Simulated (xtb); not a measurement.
**Geometry relaxation of PHF₂ (part 1 of 2)**

The run: geometry relaxation of PHF₂ (difluorophosphine), SMILES FPF. Method and program: GFN2-xTB (xtb 6.7.1).

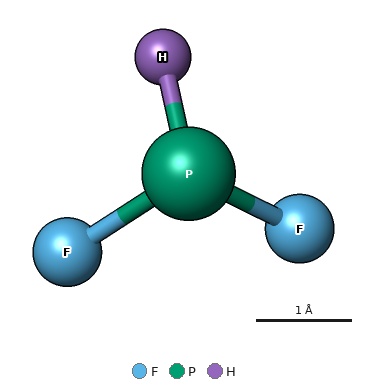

The starting structure (ball-and-stick view, seen on its broad side). Bond lengths as drawn: F–P 1.68 to 1.69 Å and H–P 1.47 Å.

## Input file (start.xyz)
```
4
F2HP
F      1.200700     0.651860    -0.305920
P     -0.032500    -0.482630    -0.436670
F     -1.273820     0.629800    -0.160790
H      0.009660    -0.880380     0.979390
```

## File .CHRG
```
0
```

## File .UHF
```
0
```

Run on 1 thread of AMD EPYC (Zen 3), 189 GiB of memory available, shared host.

Launched with:
```bash
xtb start.xyz --gfn2 -o lax | tee start.out
```

## Log
```
* xtb version 6.7.1
   ID    Z sym.   atoms
    1    9 F      1, 3
    2   15 P      2
    3    1 H      4

           -------------------------------------------------
          |                Calculation Setup                |
           -------------------------------------------------

          program call               : xtb start.xyz --gfn2 -o lax
          coordinate file            : start.xyz
          omp threads                :                     1

           -------------------------------------------------
          |                 G F N 2 - x T B                 |
           -------------------------------------------------

      * Hamiltonian:
        H0-scaling (s, p, d)           1.850000    2.230000    2.230000
        zeta-weighting                 0.500000
      * Dispersion:
        s8                             2.700000
        a1                             0.520000
        a2                             5.000000
        s9                             5.000000
      * Repulsion:
        kExp                           1.500000    1.000000
        rExp                           1.000000
      * Coulomb:
        alpha                          2.000000
        third order                    shell-resolved
        anisotropic                    true
        a3                             3.000000
        a5                             4.000000
        cn-shift                       1.200000
        cn-exp                         4.000000
        max-rad                        5.000000

          ...................................................
          :                      SETUP                      :
          :.................................................:
          :  # basis functions                  19          :
          :  # atomic orbitals                  18          :
          :  # shells                            8          :
          :  # electrons                        20          :
          :  max. iterations                   250          :
          :  Hamiltonian                  GFN2-xTB          :
          :  restarted?                      false          :
          :  GBSA solvation                  false          :
          :  PC potential                    false          :
          :  electronic temp.          300.0000000     K    :
          :  accuracy                    1.0000000          :
          :  -> integral cutoff          0.2500000E+02      :
          :  -> integral neglect         0.1000000E-07      :
          :  -> SCF convergence          0.1000000E-05 Eh   :
          :  -> wf. convergence          0.1000000E-03 e    :
          :  Broyden damping             0.4000000          :
          :  net charge                          0          :
          :  unpaired electrons                  0          :
          ...................................................

 iter      E             dE          RMSdq      gap      omega  full diag
   1    -12.5527201 -0.125527E+02  0.104E+01    5.63       0.0  T
   2    -12.5721319 -0.194117E-01  0.481E+00    5.52       1.0  T
   3    -12.5758258 -0.369389E-02  0.975E-01    5.38       1.0  T
   4    -12.5762327 -0.406954E-03  0.673E-01    5.43       1.0  T
   5    -12.5763352 -0.102461E-03  0.156E-01    5.41       1.0  T
   6    -12.5763380 -0.279692E-05  0.196E-02    5.41       2.6  T
   7    -12.5763381 -0.102122E-06  0.883E-03    5.41       5.7  T
   8    -12.5763381 -0.527387E-08  0.837E-04    5.41      59.8  T
   9    -12.5763381 -0.426398E-09  0.218E-04    5.41     229.0  T

   *** convergence criteria satisfied after 9 iterations ***

         #    Occupation            Energy/Eh            Energy/eV
      -------------------------------------------------------------
         1        2.0000           -0.8330264             -22.6678
       ...           ...                  ...                  ...
         4        2.0000           -0.5584578             -15.1964
         5        2.0000           -0.5521869             -15.0258
         6        2.0000           -0.5395597             -14.6822
         7        2.0000           -0.5191422             -14.1266
         8        2.0000           -0.5115646             -13.9204
         9        2.0000           -0.5102476             -13.8845
        10        2.0000           -0.4474705             -12.1763 (HOMO)
        11                         -0.2486174              -6.7652 (LUMO)
        12                         -0.2431402              -6.6162
        13                         -0.0090099              -0.2452
        14                          0.0194440               0.5291
        15                          0.0335662               0.9134
       ...                                ...                  ...
        18                          0.7972229              21.6935
      -------------------------------------------------------------
                  HL-Gap            0.1988530 Eh            5.4111 eV
             Fermi-level           -0.3480440 Eh           -9.4708 eV

 SCC (total)                   0 d,  0 h,  0 min,  0.006 sec
 SCC setup                      ...        0 min,  0.000 sec (  2.485%)
 Dispersion                     ...        0 min,  0.000 sec (  0.803%)
 classical contributions        ...        0 min,  0.000 sec (  0.386%)
 integral evaluation            ...        0 min,  0.001 sec ( 15.803%)
 iterations                     ...        0 min,  0.003 sec ( 51.444%)
 molecular gradient             ...        0 min,  0.001 sec ( 24.766%)
 printout                       ...        0 min,  0.000 sec (  3.784%)

         :::::::::::::::::::::::::::::::::::::::::::::::::::::
         ::                     SUMMARY                     ::
         :::::::::::::::::::::::::::::::::::::::::::::::::::::
         :: total energy             -12.564643548266 Eh    ::
         :: gradient norm              0.057979756946 Eh/a0 ::
         :: HOMO-LUMO gap              5.411065700308 eV    ::
         ::.................................................::
         :: SCC energy               -12.576338046554 Eh    ::
         :: -> isotropic ES            0.031415370330 Eh    ::
         :: -> anisotropic ES         -0.002329901840 Eh    ::
         :: -> anisotropic XC          0.000269386385 Eh    ::
         :: -> dispersion             -0.001233533536 Eh    ::
         :: repulsion energy           0.011694498287 Eh    ::
         :: add. restraining           0.000000000000 Eh    ::
         :: total charge              -0.000000000000 e     ::
         :::::::::::::::::::::::::::::::::::::::::::::::::::::

      -----------------------------------------------------------
     |                   =====================                   |
     |                        A N C O P T                        |
     |                   =====================                   |
     |               Approximate Normal Coordinate               |
     |                Rational Function Optimizer                |
      -----------------------------------------------------------
      -----------------------------------------------------------
     |                   =====================                   |
     |                        A N C O P T                        |
     |                   =====================                   |
     |               Approximate Normal Coordinate               |
     |                Rational Function Optimizer                |
      -----------------------------------------------------------

          ...................................................
          :                      SETUP                      :
          :.................................................:
          :   optimization level               lax          :
          :   max. optcycles                   200          :
          :   ANC micro-cycles                  20          :
          :   degrees of freedom                 6          :
          :.................................................:
          :   RF solver                   davidson          :
          :   write xtbopt.log                true          :
          :   linear?                        false          :
          :   energy convergence         0.2000000E-04 Eh   :
          :   grad. convergence          0.2500000E-02 Eh/α :
          :   maxmium RF displ.          1.0000000          :
          :   Hlow (freq-cutoff)         0.1000000E-01      :
          :   Hmax (freq-cutoff)         5.0000000          :
          :   S6 in model hess.         20.0000000          :
          ...................................................

generating ANC from exact Hessian ...
Using Lindh-Hessian (1995)
 Shifting diagonal of input Hessian by    0.0000000000000000
 Lowest  eigenvalues of input Hessian
    0.000000    0.000000    0.000000    0.000000    0.000000    0.000000
    0.035498    0.040712    0.097338    0.485052    1.179196    1.254626
 Highest eigenvalues
    0.035498    0.040712    0.097338    0.485052    1.179196    1.254626

........................................................................
.............................. CYCLE    1 ..............................
........................................................................

 iter      E             dE          RMSdq      gap      omega  full diag
   1    -12.5763381 -0.125763E+02  0.103E-04    5.41       0.0  T
   2    -12.5763381 -0.404654E-11  0.398E-05    5.41    1257.8  T
   3    -12.5763381 -0.193623E-12  0.165E-05    5.41    3021.5  T
     SCC iter.                  ...        0 min,  0.002 sec
     gradient                   ...        0 min,  0.001 sec
 * total energy  :   -12.5646435 Eh     change       -0.1370459E-10 Eh
   gradient norm :     0.0579797 Eh/α   predicted     0.0000000E+00 (-100.00%)
   displ. norm   :     0.1830466 α      lambda       -0.4785926E-02
   maximum displ.:     0.1615983 α      in ANC's #2, #3, #5, ...

........................................................................
.............................. CYCLE    2 ..............................
........................................................................

 iter      E             dE          RMSdq      gap      omega  full diag
   1    -12.5827831 -0.125828E+02  0.682E-01    5.52       0.0  T
   2    -12.5827992 -0.161148E-04  0.424E-01    5.51       1.0  T
   3    -12.5828025 -0.324380E-05  0.865E-02    5.50       1.0  T
   4    -12.5828029 -0.467280E-06  0.225E-02    5.50       2.2  T
   5    -12.5828029 -0.228361E-07  0.609E-03    5.50       8.2  T
   6    -12.5828029 -0.301184E-08  0.121E-03    5.50      41.3  T
   7    -12.5828029 -0.169589E-09  0.297E-04    5.50     168.6  T
   8    -12.5828029 -0.136762E-10  0.497E-05    5.50    1005.4  T
     SCC iter.                  ...        0 min,  0.002 sec
     gradient                   ...        0 min,  0.001 sec
 * total energy  :   -12.5678614 Eh     change       -0.3217883E-02 Eh
   gradient norm :     0.0415398 Eh/α   predicted    -0.2473142E-02 ( -23.14%)
   displ. norm   :     0.1280729 α      lambda       -0.4626145E-02
   maximum displ.:     0.0847543 α      in ANC's #5, #4, #2, ...

........................................................................
.............................. CYCLE    3 ..............................
........................................................................

 iter      E             dE          RMSdq      gap      omega  full diag
   1    -12.5919627 -0.125920E+02  0.981E-01    5.85       0.0  T
   2    -12.5921563 -0.193558E-03  0.457E-01    5.86       1.0  T
   3    -12.5921857 -0.294135E-04  0.109E-01    5.86       1.0  T
   4    -12.5921866 -0.859278E-06  0.327E-02    5.86       1.5  T
   5    -12.5921866 -0.627022E-07  0.448E-03    5.86      11.2  T
   6    -12.5921866 -0.400816E-08  0.301E-03    5.86      16.6  T
   7    -12.5921866 -0.401711E-09  0.492E-04    5.86     101.6  T
   8    -12.5921866 -0.861835E-10  0.960E-05    5.86     520.9  T
     SCC iter.                  ...        0 min,  0.001 sec
     gradient                   ...        0 min,  0.001 sec
 * total energy  :   -12.5693258 Eh     change       -0.1464321E-02 Eh
   gradient norm :     0.0208866 Eh/α   predicted    -0.2351012E-02 (  60.55%)
   displ. norm   :     0.0541024 α      lambda       -0.8949777E-03
   maximum displ.:     0.0384979 α      in ANC's #4, #1, #5, ...

........................................................................
.............................. CYCLE    4 ..............................
........................................................................

 iter      E             dE          RMSdq      gap      omega  full diag
   1    -12.5899334 -0.125899E+02  0.342E-01    5.75       0.0  T
   2    -12.5899570 -0.236264E-04  0.179E-01    5.74       1.0  T
   3    -12.5899604 -0.343457E-05  0.572E-02    5.74       1.0  T
   4    -12.5899606 -0.130004E-06  0.997E-03    5.75       5.0  T
   5    -12.5899606 -0.190581E-07  0.115E-03    5.75      43.4  T
   6    -12.5899606 -0.131454E-09  0.610E-04    5.75      82.0  T
   7    -12.5899606 -0.582769E-10  0.189E-04    5.75     264.6  T
     SCC iter.                  ...        0 min,  0.001 sec
     gradient                   ...        0 min,  0.001 sec
 * total energy  :   -12.5697866 Eh     change       -0.4608519E-03 Eh
   gradient norm :     0.0046882 Eh/α   predicted    -0.4488003E-03 (  -2.62%)
   displ. norm   :     0.0242671 α      lambda       -0.5872919E-04
   maximum displ.:     0.0208272 α      in ANC's #1, #2, #4, ...

........................................................................
.............................. CYCLE    5 ..............................
........................................................................
```

The xtb run behind this (4 atoms in its input) took 0.11 s of wall time on one thread of AMD EPYC (Zen 3). The machine was shared, so the time is rough.
